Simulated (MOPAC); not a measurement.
**PM6-D3H4 run of C2H3F3O (2,2,2-trifluoroethanol)**

Aim: the vertical ionisation energy of C2H3F3O (2,2,2-trifluoroethanol) at PM6-D3H4, from 2 runs. 

Program for the calculation: MOPAC 23.2.5.

11 further runs of the same task are left out: 3 that didn't finish, 8 set aside as unsound or not needed.

### 1 The system as given

The species is C2H3F3O (9 atoms), meant as a singlet with charge 0. As SMILES, `OCC(F)(F)F`. Geometry: optimised at PM6-D3H4. This is one conformer, not always the lowest.

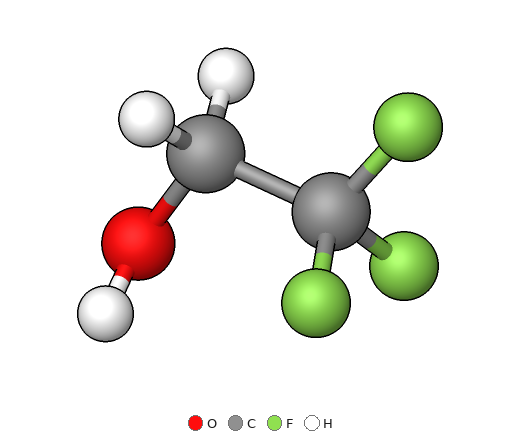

Viewed from a chosen angle; oxygen red, carbon grey, fluorine green, hydrogen white.

### 2 The harmonic vibrations at PM6-D3H4

The input, input.mop:

```
PM6-D3H4 FORCE THERMO(200,600,200) AUX(PRECISION=6) T=10M THREADS=1
PM6-D3H4 frequencies

O      0.187880 1    -1.558647 1    -0.496571 1
C      0.218827 1    -0.535535 1     0.482305 1
C     -0.310597 1     0.789610 1    -0.107104 1
F     -1.495678 1     0.704544 1    -0.721995 1
F      0.495822 1     1.349330 1    -1.024968 1
F     -0.478863 1     1.758262 1     0.808080 1
H      0.852134 1    -1.397009 1    -1.208490 1
H     -0.488510 1    -0.923032 1     1.263369 1
H      1.250060 1    -0.398805 1     0.886736 1
```

The run is started by

```bash
$ mopac input.mop
```

input.out, shortened:

```text
MOPAC v23.2.5
PM6-D3H4 CALCULATION RESULTS
[...]
           Empirical Formula: C2 H3 O F3  =     9 atoms
      MOLECULAR POINT GROUP   :   C1
[...]
 DIPOLE           X         Y         Z       TOTAL
 POINT-CHG.     0.305    -2.402    -0.919     2.589
 HYBRID        -0.157     0.541    -0.319     0.648
 SUM            0.148    -1.861    -1.238     2.240
          GRADIENT NORM =   0.01484
[...]
          ZERO POINT ENERGY      32.468 KCAL/MOL
[...]
 FREQUENCY            53.92         O 1 -- C 2         +33.3% (967.8%)      0.0%
[...]
 FREQUENCY           202.07         O 1 -- C 2         +15.0% (125.5%)      0.0%
[...]
 FREQUENCY          1372.99         O 1 -- H 7         +50.6% ( 68.9%)     14.4%
[...]
 FREQUENCY          2544.29         O 1 -- H 7         +96.3% ( 98.5%)     98.3%
[...]
 FREQUENCY          2624.74         C 2 -- H 9         +51.1% ( 74.5%)     98.2%
[...]
 FREQUENCY          2737.25         C 2 -- H 8         +53.9% ( 71.4%)     97.7%
[...]
   TEMP. (K)   PARTITION FUNCTION   H.O.F.    ENTHALPY  HEAT CAPACITY ENTROPY
                                   KCAL/MOL   CAL/MOLE    CAL/K/MOL  CAL/K/MOL
 298.00  VIB.     0.1781D+02                  2084.4495    14.5066    12.7180
         ROT.     0.1364D+06                   888.2803     2.9808    26.4767
         INT.     0.2430D+07                  2972.7298    17.4875    39.1947
         TRA.     0.9674D+27                  1480.4672     4.9680    39.7170
         TOT.                     -209.287    4453.1970    22.4555    78.9116
 200.00  VIB.     0.5728D+01                   892.3324     9.7523     7.9299
         ROT.     0.7501D+05                   596.1613     2.9808    25.2880
[...]
           FORCE CONSTANT IN CARTESIAN COORDINATES (Millidynes/A)
    ATOM   CHEMICAL       X               Y               Z
   NUMBER   SYMBOL  FORCE CONSTANT  FORCE CONSTANT  FORCE CONSTANT
      1       O        6.561138        0.970336        3.520855
      2       C        7.080696        6.102476        6.746931
      3       C        8.644500        8.722884        8.602946
      4       F        2.099187        3.049452        4.626214
      5       F        1.168215        2.331249        6.144690
      6       F        7.730049        0.848962        1.086876
      7       H        1.571466        0.455521        2.604441
      8       H        0.986175        1.417068        3.125347
      9       H        1.213255        1.598335        2.681185
[...]
 * JOB ENDED NORMALLY *
[...]
```

Run time: 0.26 s. Hardware: 1 thread of Intel Xeon Platinum 8259CL at 2.50GHz (Skylake/Cascade Lake), shared host.

### 3 The doublet cation: the energy at PM6-D3H4

The input, c2h3f3o.mop:

```
PM6-D3H4 1SCF CHARGE=1 DISP AUX(PRECISION=9) THREADS=1
C2H3F3O energy

O      0.187880 1    -1.558647 1    -0.496571 1
C      0.218827 1    -0.535535 1     0.482305 1
C     -0.310597 1     0.789610 1    -0.107104 1
F     -1.495678 1     0.704544 1    -0.721995 1
F      0.495822 1     1.349330 1    -1.024968 1
F     -0.478863 1     1.758262 1     0.808080 1
H      0.852134 1    -1.397009 1    -1.208490 1
H     -0.488510 1    -0.923032 1     1.263369 1
H      1.250060 1    -0.398805 1     0.886736 1
```

The run is started by

```bash
$ mopac c2h3f3o.mop
```

c2h3f3o.out, shortened:

```text
MOPAC v23.2.5
PM6-D3H4 CALCULATION RESULTS
[...]
           Empirical Formula: C2 H3 O F3  =     9 atoms
      MOLECULAR POINT GROUP   :   C1
[...]
     SCF FIELD WAS ACHIEVED
[...]
                              SUM =         44.36046 KCAL/MOL = FINAL HEAT OF FORMATION
          TOTAL ENERGY            =      -1980.49064 EV
          ELECTRONIC ENERGY       =      -5632.25034 EV
          CORE-CORE REPULSION     =       3651.75969 EV
          COSMO AREA              =        109.55 SQUARE ANGSTROMS
          COSMO VOLUME            =         95.33 CUBIC ANGSTROMS
          IONIZATION POTENTIAL    =         19.458249 EV
          ALPHA SOMO LUMO (EV)    =        -19.458 -6.722
          BETA  SOMO LUMO (EV)    =        -19.678-10.476
          NO. OF ALPHA ELECTRONS  =         19
          NO. OF BETA  ELECTRONS  =         18
          MOLECULAR WEIGHT        =        100.0403         POINT GROUP:  C1
[...]
              NET ATOMIC CHARGES AND DIPOLE CONTRIBUTIONS
  ATOM NO.   TYPE          CHARGE      No. of ELECS.   s-Pop       p-Pop
    1          O           0.260704        5.7393     1.86335     3.87595
    2          C          -0.304475        4.3045     1.16300     3.14147
    3          C           0.412943        3.5871     1.16539     2.42167
    4          F          -0.082481        7.0825     1.97304     5.10944
    5          F          -0.102900        7.1029     1.97335     5.12955
    6          F          -0.054160        7.0542     1.97418     5.07998
    7          H           0.319759        0.6802     0.68024
    8          H           0.269929        0.7301     0.73007
    9          H           0.280680        0.7193     0.71932
 DIPOLE           X         Y         Z       TOTAL
 POINT-CHG.     3.311    -7.181     0.996     7.970
 HYBRID         0.265    -0.195    -0.386     0.508
 SUM            3.577    -7.376     0.610     8.220
[...]
                    (S**2)  =    0.767287
[...]
 * JOB ENDED NORMALLY *
[...]
```

It took 0.06 s on 1 thread of Intel Xeon Platinum 8259CL at 2.50GHz (Skylake/Cascade Lake), shared host.

### 4 Summary of results

Level: PM6-D3H4.

| quantity | value |
| --- | --- |
| run 2, PM6-D3H4: heat of formation | -209.3 kcal/mol |
| run 2, PM6-D3H4: lowest harmonic wavenumber | 54 cm⁻¹ |
| run 2, PM6-D3H4: highest harmonic wavenumber | 2737 cm⁻¹ |
| run 2, PM6-D3H4: zero-point energy | 135.8 kJ/mol |
| doublet cation: total energy | -72.78169 Eh |
| doublet cation: HOMO energy (over α and β) | -19.46 eV |
| doublet cation: dispersion energy | -3.25 kJ/mol |
| doublet cation: heat of formation | 44.4 kcal/mol |
| doublet cation: ⟨S²⟩ | 0.767 |
| vertical ionisation energy (to the doublet cation) | 10.999 eV |

The vertical ionisation energy comes to 11.00 eV (254 kcal/mol). All 21 modes (run 2, PM6-D3H4) are real, so the shape is a minimum at this level.
